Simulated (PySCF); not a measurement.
```xyz
5
charge 0, multiplicity 1
Cl    1.9129   -0.6759    0.7022
Ti   -0.0011    0.0003   -0.0093
Cl   -0.9374   -1.5781   -1.1370
Cl   -1.2636    0.5241    1.6547
Cl    0.3065    1.7352   -1.2450
```

Work out the structure from the coordinates.

It has 5 atoms: 1 titanium and 4 chlorine (TiCl₄). As SMILES it reads `[Cl][Ti]([Cl])([Cl])[Cl]`. Coordination: 1 Ti tetrahedral.

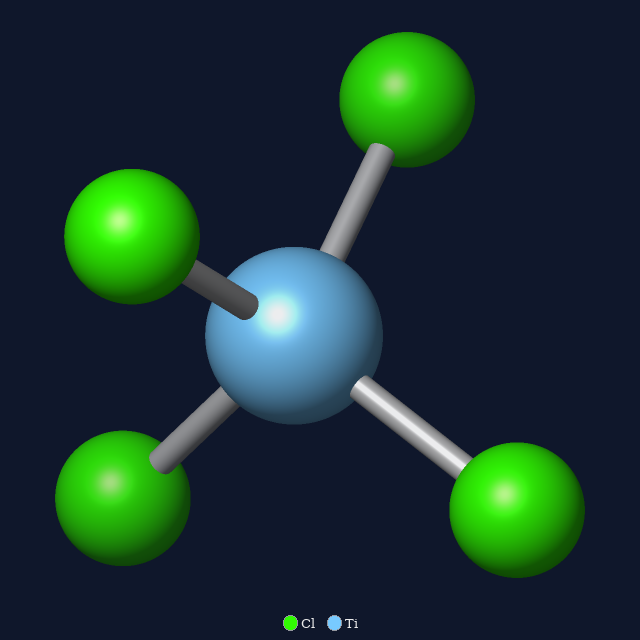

The picture comes from a calculation with PySCF.

Run time: the TDDFT PBE0/aug-cc-pVTZ run behind this (5 atoms in its input) took 48 s of wall time on one thread (processor not recorded).
